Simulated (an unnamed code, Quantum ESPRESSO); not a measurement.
# Band line-up of the CuI/GaSb(110) superlattice, 5 + 5 layers, a = 6.027 Å, part 4 of 8

Wanted: the band alignment of the CuI/GaSb(110) superlattice, 5 + 5 layers, a = 6.027 Å.

Quantum ESPRESSO 7.5; plane-wave DFT, LDA, GBRV ultrasoft pseudopotentials; cross-check by the unnamed code with PAW datasets.

So far. Step 3 (SCF with pw.x of bulk CuI): The run needed 19 iterations to bring the estimated error under 1e-07 Ry.

## (7) SCF with pw.x of bulk GaSb

System of this step: GaSb, zinc blende at a = 6.027 Å. Symmetry: F-43m, No. 216, cubic system. Conventional cell: a = 6.027 Å, b = 6.027 Å, c = 6.027 Å, α = 90.00°, β = 90.00°, γ = 90.00°. Nearest to Ga lie 4 Sb at 2.61 Å. Nearest to Sb lie 4 Ga at 2.61 Å. Farther neighbours are not listed.

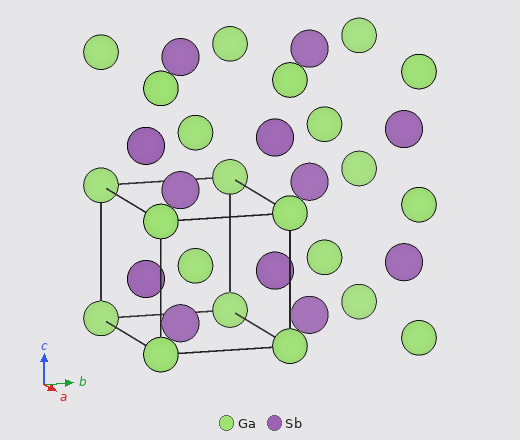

The cell of this step (gallium green, antimony purple). 1×2×2 cells are drawn. Some periodic images of atoms are drawn too.

b.in reads:

```
&control
  prefix = 'b'
  outdir = './out'
  pseudo_dir = './pseudo'
  calculation = 'scf'
  tprnfor = .true.
/
&system
  ibrav = 0
  nat = 4
  ntyp = 2
  ecutwfc = 40
  ecutrho = 200
  occupations = 'smearing'
  smearing = 'fd'
  degauss = 0.002
/
&electrons
  conv_thr = 1e-07
  mixing_beta = 0.5
  electron_maxstep = 120
/
ATOMIC_SPECIES
  Ga  69.7230  ga_lda_v1.4.uspp.F.UPF
  Sb  121.7600  sb_lda_v1.4.uspp.F.UPF
CELL_PARAMETERS angstrom
  6.02700000000000 0.00000000000000 0.00000000000000
  0.00000000000000 4.26173257021132 0.00000000000000
  0.00000000000000 0.00000000000000 4.26173257021132
ATOMIC_POSITIONS crystal
  Ga  0.000000000000 0.000000000000 0.000000000000
  Sb  0.250000000000 0.500000000000 0.000000000000
  Ga  0.500000000000 0.500000000000 0.500000000000
  Sb  0.750000000000 0.000000000000 0.500000000000
K_POINTS automatic
  6 8 8 0 0 0
```

Launch:

```
> OMP_NUM_THREADS=1 mpirun -n 4 pw.x -nk 4 -in b.in > b.out
```

Log:

```text
[banner, memory and clock lines left out]
Program PWSCF v.7.5 starts

          URL

     Found identity + ( -0.5000 -0.5000 -0.5000) symmetry
     This is a supercell, fractional translations are disabled
     Message from routine setup:
     using ibrav=0 with symmetry is DISCOURAGED, use correct ibrav instead

     G-vector sticks info

     bravais-lattice index     =            0
     lattice parameter (alat)  =      11.3894  a.u.
     unit-cell volume          =     738.7035 (a.u.)^3
     number of atoms/cell      =            4
     number of atomic types    =            2
     number of electrons       =        68.00
     number of Kohn-Sham states=           41
     kinetic-energy cutoff     =      40.0000  Ry
     charge density cutoff     =     200.0000  Ry
     scf convergence threshold =      1.0E-07
     mixing beta               =       0.5000
     number of iterations used =            8  plain     mixing
     Exchange-correlation=  SLA  PZ   NOGX NOGC
                           (   1   1   0   0   0   0   0)

     celldm(1)=  11.389379  celldm(2)=   0.000000  celldm(3)=   0.000000
     celldm(4)=   0.000000  celldm(5)=   0.000000  celldm(6)=   0.000000

     crystal axes: (cart. coord. in units of alat)
               a(1) = (   1.000000   0.000000   0.000000 )
               a(2) = (   0.000000   0.707107   0.000000 )
               a(3) = (   0.000000   0.000000   0.707107 )

     reciprocal axes: (cart. coord. in units 2 pi/alat)
               b(1) = (  1.000000  0.000000  0.000000 )
               b(2) = (  0.000000  1.414214  0.000000 )
               b(3) = (  0.000000  0.000000  1.414214 )

     PseudoPot. # 1 for Ga read from file:
     ./pseudo/ga_lda_v1.4.uspp.F.UPF
     Pseudo is Ultrasoft + core correction, Zval = 19.0
     Generated by new atomic code, or converted to UPF format
     Using radial grid of  871 points,  6 beta functions with:
                l(1) =   0
                l(2) =   0
                l(3) =   1
                l(4) =   1
                l(5) =   2
                l(6) =   2
     Q(r) pseudized with  8 coefficients,  rinner =    1.250   1.250   1.250
                                                       1.250   1.250

     PseudoPot. # 2 for Sb read from file:
     ./pseudo/sb_lda_v1.4.uspp.F.UPF
     Pseudo is Ultrasoft + core correction, Zval = 15.0
     Generated by new atomic code, or converted to UPF format
     Using radial grid of  891 points,  6 beta functions with:
                l(1) =   0
                l(2) =   0
                l(3) =   1
                l(4) =   1
                l(5) =   2
                l(6) =   2
     Q(r) pseudized with  8 coefficients,  rinner =    1.350   1.350   1.350
                                                       1.350   1.350

     atomic species   valence    mass     pseudopotential
     Ga               19.00    69.72300     Ga( 1.00)
     Sb               15.00   121.76000     Sb( 1.00)

      8 Sym. Ops. (no inversion) found

   Cartesian axes

     site n.     atom                  positions (alat units)
         1        Ga     tau(   1) = (   0.0000000   0.0000000   0.0000000  )
         2        Sb     tau(   2) = (   0.2500000   0.3535534   0.0000000  )
         3        Ga     tau(   3) = (   0.5000000   0.3535534   0.3535534  )
         4        Sb     tau(   4) = (   0.7500000   0.0000000   0.3535534  )

     number of k points=    60  Fermi-Dirac smearing, width (Ry)=  0.0020
                       cart. coord. in units 2pi/alat
        k(    1) = (   0.0000000   0.0000000   0.0000000), wk =   0.0052083
        k(    2) = (   0.0000000   0.0000000   0.1767767), wk =   0.0208333
        k(    3) = (   0.0000000   0.0000000   0.3535534), wk =   0.0208333
        k(    4) = (   0.0000000   0.0000000   0.5303301), wk =   0.0208333
        k(    5) = (   0.0000000   0.0000000  -0.7071068), wk =   0.0104167
        k(    6) = (   0.0000000   0.1767767   0.1767767), wk =   0.0208333
        k(    7) = (   0.0000000   0.1767767   0.3535534), wk =   0.0416667
        k(    8) = (   0.0000000   0.1767767   0.5303301), wk =   0.0416667
        k(    9) = (   0.0000000   0.1767767  -0.7071068), wk =   0.0208333
        k(   10) = (   0.0000000   0.3535534   0.3535534), wk =   0.0208333
        k(   11) = (   0.0000000   0.3535534   0.5303301), wk =   0.0416667
        k(   12) = (   0.0000000   0.3535534  -0.7071068), wk =   0.0208333
        k(   13) = (   0.0000000   0.5303301   0.5303301), wk =   0.0208333
        k(   14) = (   0.0000000   0.5303301  -0.7071068), wk =   0.0208333
        k(   15) = (   0.0000000  -0.7071068  -0.7071068), wk =   0.0052083
        k(   16) = (   0.1666667   0.0000000   0.0000000), wk =   0.0104167
        k(   17) = (   0.1666667   0.0000000   0.1767767), wk =   0.0416667
        k(   18) = (   0.1666667   0.0000000   0.3535534), wk =   0.0416667
        k(   19) = (   0.1666667   0.0000000   0.5303301), wk =   0.0416667
        k(   20) = (   0.1666667   0.0000000  -0.7071068), wk =   0.0208333
        k(   21) = (   0.1666667   0.1767767   0.1767767), wk =   0.0416667
        k(   22) = (   0.1666667   0.1767767   0.3535534), wk =   0.0833333
        k(   23) = (   0.1666667   0.1767767   0.5303301), wk =   0.0833333
        k(   24) = (   0.1666667   0.1767767  -0.7071068), wk =   0.0416667
        k(   25) = (   0.1666667   0.3535534   0.3535534), wk =   0.0416667
        k(   26) = (   0.1666667   0.3535534   0.5303301), wk =   0.0833333
        k(   27) = (   0.1666667   0.3535534  -0.7071068), wk =   0.0416667
        k(   28) = (   0.1666667   0.5303301   0.5303301), wk =   0.0416667
        k(   29) = (   0.1666667   0.5303301  -0.7071068), wk =   0.0416667
        k(   30) = (   0.1666667  -0.7071068  -0.7071068), wk =   0.0104167
        k(   31) = (   0.3333333   0.0000000   0.0000000), wk =   0.0104167
        k(   32) = (   0.3333333   0.0000000   0.1767767), wk =   0.0416667
        k(   33) = (   0.3333333   0.0000000   0.3535534), wk =   0.0416667
        k(   34) = (   0.3333333   0.0000000   0.5303301), wk =   0.0416667
        k(   35) = (   0.3333333   0.0000000  -0.7071068), wk =   0.0208333
        k(   36) = (   0.3333333   0.1767767   0.1767767), wk =   0.0416667
        k(   37) = (   0.3333333   0.1767767   0.3535534), wk =   0.0833333
        k(   38) = (   0.3333333   0.1767767   0.5303301), wk =   0.0833333
        k(   39) = (   0.3333333   0.1767767  -0.7071068), wk =   0.0416667
        k(   40) = (   0.3333333   0.3535534   0.3535534), wk =   0.0416667
        k(   41) = (   0.3333333   0.3535534   0.5303301), wk =   0.0833333
[...]
14.7788

          k =-0.5000 0.0000 0.0000 (  3174 PWs)   bands (ev):

   -85.7179 -85.7177 -85.7174 -85.7174 -85.7172 -85.7172 -20.1933 -20.1933
   -20.1884 -20.1884 -20.1884 -20.1884 -20.1693 -20.1693 -20.1651 -20.1651
    -6.6063  -6.6061  -6.5615  -6.5615  -6.5613  -6.5613  -6.5258  -6.5256
    -6.5170  -6.5168  -2.4269  -2.4269   4.4002   4.4002   6.7824   6.7824
     6.7824   6.7824   9.7133   9.7133  11.2593  11.2593  14.1947  14.1947
    14.1947

          k =-0.5000 0.0000 0.1768 (  3158 PWs)   bands (ev):

   -85.7178 -85.7176 -85.7174 -85.7172 -85.7172 -85.7170 -20.1927 -20.1927
   -20.1887 -20.1887 -20.1885 -20.1885 -20.1690 -20.1690 -20.1652 -20.1652
    -6.6062  -6.6061  -6.5626  -6.5624  -6.5617  -6.5615  -6.5248  -6.5246
    -6.5173  -6.5171  -2.3321  -2.3321   4.0411   4.0411   6.6068   6.6068
     6.8513   6.8513  10.2040  10.2040  11.4788  11.4788  13.4042  13.4042
    13.8920

          k =-0.5000 0.0000 0.3536 (  3176 PWs)   bands (ev):

   -85.7178 -85.7177 -85.7175 -85.7173 -85.7173 -85.7172 -20.1916 -20.1916
   -20.1890 -20.1890 -20.1886 -20.1886 -20.1683 -20.1683 -20.1655 -20.1655
    -6.6074  -6.6073  -6.5639  -6.5637  -6.5623  -6.5622  -6.5225  -6.5223
    -6.5180  -6.5178  -2.0717  -2.0717   3.1567   3.1567   6.6606   6.6606
     7.0314   7.0314  10.1840  10.1841  11.8794  11.8794  13.2057  13.2057
    13.8430

          k =-0.5000 0.0000 0.5303 (  3142 PWs)   bands (ev):

   -85.7177 -85.7175 -85.7173 -85.7173 -85.7171 -85.7170 -20.1912 -20.1912
   -20.1887 -20.1887 -20.1886 -20.1886 -20.1675 -20.1675 -20.1658 -20.1658
    -6.6101  -6.6100  -6.5636  -6.5635  -6.5630  -6.5628  -6.5202  -6.5200
    -6.5186  -6.5184  -1.7436  -1.7436   2.2909   2.2909   7.0358   7.0358
     7.2365   7.2365   9.4118   9.4118  12.1367  12.1367  12.5666  12.5667
    15.1041

          k =-0.5000 0.0000-0.7071 (  3136 PWs)   bands (ev):

   -85.7177 -85.7174 -85.7173 -85.7172 -85.7170 -85.7170 -20.1914 -20.1914
   -20.1888 -20.1888 -20.1882 -20.1882 -20.1671 -20.1671 -20.1660 -20.1660
    -6.6116  -6.6115  -6.5633  -6.5631  -6.5631  -6.5630  -6.5192  -6.5190
    -6.5188  -6.5186  -1.5742  -1.5742   1.9226   1.9226   7.3307   7.3307
     7.3311   7.3311   8.9329   8.9329  12.3092  12.3092  12.3094  12.3095
    14.8965

          k =-0.5000 0.1768 0.1768 (  3152 PWs)   bands (ev):

   -85.7178 -85.7175 -85.7173 -85.7173 -85.7171 -85.7171 -20.1921 -20.1921
   -20.1888 -20.1888 -20.1885 -20.1885 -20.1687 -20.1687 -20.1654 -20.1654
    -6.6065  -6.6064  -6.5632  -6.5632  -6.5614  -6.5614  -6.5240  -6.5238
    -6.5178  -6.5176  -2.2371  -2.2371   3.8282   3.8282   6.0640   6.0640
     7.1628   7.1628  10.7808  10.7808  11.4697  11.4697  13.0077  13.0077
    13.9171

          k =-0.5000 0.1768 0.3536 (  3164 PWs)   bands (ev):

   -85.7178 -85.7176 -85.7174 -85.7173 -85.7172 -85.7171 -20.1911 -20.1911
   -20.1891 -20.1891 -20.1886 -20.1886 -20.1681 -20.1680 -20.1657 -20.1657
    -6.6085  -6.6084  -6.5632  -6.5631  -6.5615  -6.5614  -6.5222  -6.5220
    -6.5188  -6.5186  -1.9762  -1.9762   3.1222   3.1222   5.8553   5.8553
     7.3348   7.3348  10.5598  10.5598  12.0521  12.0521  13.1231  13.1231
    13.9219

          k =-0.5000 0.1768 0.5303 (  3148 PWs)   bands (ev):

   -85.7177 -85.7175 -85.7173 -85.7172 -85.7172 -85.7170 -20.1911 -20.1911
   -20.1889 -20.1889 -20.1881 -20.1881 -20.1673 -20.1673 -20.1661 -20.1661
    -6.6118  -6.6117  -6.5619  -6.5619  -6.5616  -6.5615  -6.5203  -6.5201
    -6.5196  -6.5194  -1.6464  -1.6464   2.3128   2.3129   6.1156   6.1156
     7.2905   7.2905  10.0212  10.0213  12.2637  12.2637  12.6849  12.6849
    15.3626

          k =-0.5000 0.1768-0.7071 (  3144 PWs)   bands (ev):

   -85.7177 -85.7174 -85.7173 -85.7173 -85.7171 -85.7171 -20.1912 -20.1912
   -20.1889 -20.1889 -20.1877 -20.1877 -20.1669 -20.1669 -20.1662 -20.1662
    -6.6135  -6.6134  -6.5619  -6.5618  -6.5610  -6.5609  -6.5199  -6.5198
    -6.5193  -6.5191  -1.4758  -1.4758   1.9548   1.9549   6.3773   6.3774
     7.1201   7.1201   9.8626   9.8626  12.0477  12.0477  12.7680  12.7680
    15.4352

          k =-0.5000 0.3536 0.3536 (  3128 PWs)   bands (ev):

   -85.7176 -85.7174 -85.7173 -85.7171 -85.7171 -85.7169 -20.1907 -20.1907
   -20.1892 -20.1892 -20.1879 -20.1879 -20.1675 -20.1675 -20.1662 -20.1662
    -6.6119  -6.6119  -6.5607  -6.5606  -6.5601  -6.5599  -6.5214  -6.5212
    -6.5204  -6.5202  -1.7126  -1.7125   2.8520   2.8520   5.1476   5.1476
     7.2518   7.2518  10.5494  10.5494  13.2241  13.2241  13.3076  13.3081
    13.6535

          k =-0.5000 0.3536 0.5303 (  3148 PWs)   bands (ev):

   -85.7176 -85.7175 -85.7174 -85.7173 -85.7172 -85.7171 -20.1910 -20.1910
   -20.1892 -20.1892 -20.1867 -20.1867 -20.1668 -20.1668 -20.1666 -20.1666
    -6.6162  -6.6162  -6.5592  -6.5592  -6.5572  -6.5570  -6.5221  -6.5219
    -6.5202  -6.5200  -1.3766  -1.3766   2.2835   2.2835   5.1142   5.1142
     6.8354   6.8354  10.6400  10.6400  12.4885  12.4885  13.7477  13.7478
    14.7467

          k =-0.5000 0.3536-0.7071 (  3140 PWs)   bands (ev):

   -85.7176 -85.7174 -85.7173 -85.7173 -85.7172 -85.7171 -20.1912 -20.1912
   -20.1892 -20.1892 -20.1861 -20.1861 -20.1668 -20.1668 -20.1665 -20.1665
    -6.6181  -6.6181  -6.5589  -6.5588  -6.5558  -6.5557  -6.5226  -6.5224
    -6.5198  -6.5196  -1.2008  -1.2008   1.9749   1.9749   5.2717   5.2717
     6.5367   6.5368  10.8885  10.8886  11.9318  11.9318  14.0497  14.0498
    15.0901

          k =-0.5000 0.5303 0.5303 (  3152 PWs)   bands (ev):

   -85.7176 -85.7175 -85.7174 -85.7173 -85.7173 -85.7171 -20.1912 -20.1912
   -20.1893 -20.1893 -20.1852 -20.1852 -20.1672 -20.1672 -20.1663 -20.1663
    -6.6209  -6.6209  -6.5568  -6.5568  -6.5526  -6.5525  -6.5241  -6.5240
    -6.5202  -6.5200  -1.0269  -1.0269   2.0237   2.0238   4.7494   4.7494
     6.1725   6.1725  11.1625  11.1626  12.9396  12.9396  13.2174  13.2174
    14.9644

          k =-0.5000 0.5303-0.7071 (  3168 PWs)   bands (ev):

   -85.7176 -85.7175 -85.7175 -85.7174 -85.7173 -85.7173 -20.1914 -20.1914
   -20.1894 -20.1894 -20.1846 -20.1846 -20.1675 -20.1675 -20.1660 -20.1660
    -6.6229  -6.6229  -6.5557  -6.5557  -6.5509  -6.5507  -6.5248  -6.5247
    -6.5202  -6.5200  -0.8396  -0.8395   1.8123   1.8124   4.8189   4.8189
     5.7809   5.7810  11.6877  11.6877  12.3150  12.3151  13.7187  13.7190
    14.1810

          k =-0.5000-0.7071-0.7071 (  3208 PWs)   bands (ev):

   -85.7178 -85.7177 -85.7177 -85.7175 -85.7175 -85.7175 -20.1915 -20.1915
   -20.1894 -20.1894 -20.1840 -20.1840 -20.1677 -20.1677 -20.1658 -20.1658
    -6.6250  -6.6250  -6.5544  -6.5544  -6.5491  -6.5490  -6.5256  -6.5255
    -6.5203  -6.5201  -0.6420  -0.6420   1.6448   1.6449   4.9893   4.9894
     5.2160   5.2160  12.3377  12.3378  12.8419  12.8419  13.0251  13.0251
    13.2892

     the Fermi energy is     8.6426 ev

!    total energy              =   -1199.11838785 Ry
     estimated scf accuracy    <       0.00000004 Ry
     smearing contrib. (-TS)   =      -0.00000926 Ry
     internal energy E=F+TS    =   -1199.11837859 Ry

     The total energy is F=E-TS. E is the sum of the following terms:
     one-electron contribution =    -983.09350729 Ry
     hartree contribution      =     518.38356164 Ry
     xc contribution           =    -182.34451778 Ry
     ewald contribution        =    -552.06391515 Ry

     convergence has been achieved in  11 iterations

     Forces acting on atoms (cartesian axes, Ry/au):

     atom    1 type  1   force =     0.00000000    0.00000000    0.00000000
     atom    2 type  2   force =    -0.00001902    0.00000000    0.00000000
     atom    3 type  1   force =     0.00000000    0.00000000    0.00000000
     atom    4 type  2   force =     0.00001902    0.00000000    0.00000000

     Total force =     0.000027     Total SCF correction =     0.000045
     SCF correction compared to forces is large: reduce conv_thr to get better values

     XML data file, charge density, pseudopotentials, collected wavefunctions

```

This step gave:

| Item | Value |
| --- | --- |
| free energy | -16314.8368 eV |
| energy at zero smearing | -16314.8367 eV |
| Fermi energy | 8.643 eV |

(Continued in part 5 of 8.)

[Logs are printed without paths, hosts, clocks, repeated set-up lines and the standing remarks that a program may print on its own settings, such as how far it seeks lower states.]

[Hosts, paths, dates, database ids (printed as entryN), source tags and the programs' standing remarks are cut or masked in the printed files.]

[Maps of the electrostatic potential energy from the unnamed code leave out the sawtooth potential of an applied field or a dipole correction, so their vacuum need not be flat; planar profiles and work functions include it.]
